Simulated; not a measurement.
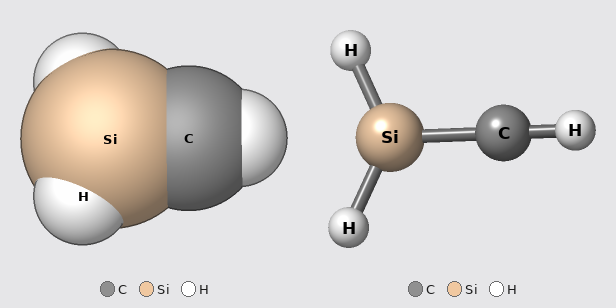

Two views of one molecule.

Charge +1, singlet. The computed structure is the end point of a PBE0-D4/def2-TZVP optimisation. No frequency run is at hand to confirm it as a minimum.

What is the molecular formula?

CH₃Si⁺, 5 atoms: 1 carbon, 3 hydrogen and 1 silicon.

How many bonds of each kind are drawn?

2 Si–H, 1 C–Si, 1 C–H. Sticks follow a distance rule.

The PBE0-D4/def2-TZVP run behind this (5 atoms in its input) needed 3.5 s on 2 threads of Intel Xeon at 2.6 GHz. The host was shared, so the time is rough. The program was a development build.
